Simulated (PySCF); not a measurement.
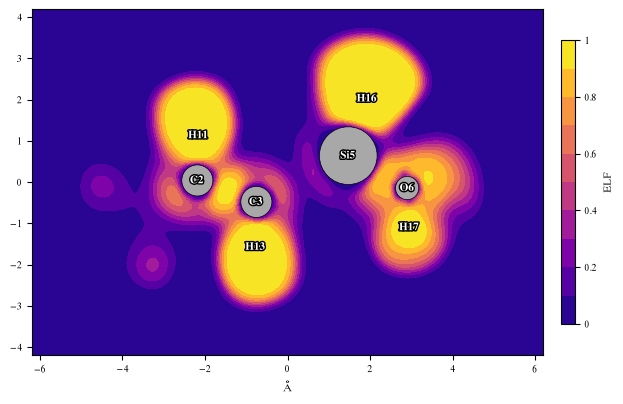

Figure. C₅H₁₂OSi. Electron localisation function on the plane of atoms Si5, O6 and H17. Grey discs cover the atomic cores.

Geometry: GFN2-xTB.

Level of theory: CAM-B3LYP/def2-SVPD, SCF density, gas phase (PySCF 2.14.0).

```tsv
atom	x (Å)	y (Å)	z (Å)
C	2.5629	-0.2256	0.2759
C	1.3763	-0.4183	-0.6615
C	0.1545	0.3772	-0.2213
C	-1.0511	0.2355	-1.1841
Si	-2.2122	-0.2484	0.2535
O	-3.3719	0.8044	0.7018
C	-0.4974	-0.1329	1.0882
H	2.8605	0.8208	0.3015
H	2.3069	-0.5319	1.2874
H	3.4140	-0.8161	-0.0563
H	1.1126	-1.4784	-0.7064
H	1.6614	-0.1037	-1.6695
H	0.4400	1.4281	-0.1208
H	-1.2723	1.1450	-1.7406
H	-0.8842	-0.5498	-1.9182
H	-2.9621	-1.4921	0.2343
H	-3.1884	1.7351	0.8046
H	-0.3789	0.5497	1.9284
H	-0.0804	-1.0893	1.3958
```

What does the map show?

The plane passes through C, Si, O and H nuclei. C–C (1.52 Å): the ELF peaks at about 0.95 between the atoms: a shared electron pair. Si–O (1.63 Å): the ELF peaks at about 0.90 between the atoms, as expected for a polar covalent bond. O–H (0.95 Å): the ELF climbs to about 1 towards the hydrogen, as it does in any bond to H; a covalent bond by its length. C–H (1.09 Å): the ELF climbs to about 1 towards the hydrogen; an ordinary covalent bond to hydrogen. Si–H (1.45 Å): the ELF climbs to about 1 towards the hydrogen. The ELF also peaks beside O6, away from the bonds: lone-pair regions.

The TDDFT CAM-B3LYP/def2-SVPD run behind this (19 atoms in its input) needed 2.1 min of wall time on one thread of Arm Neoverse N1, with a peak memory of 1.1 GiB. The host was shared with other jobs, which can slow a run.
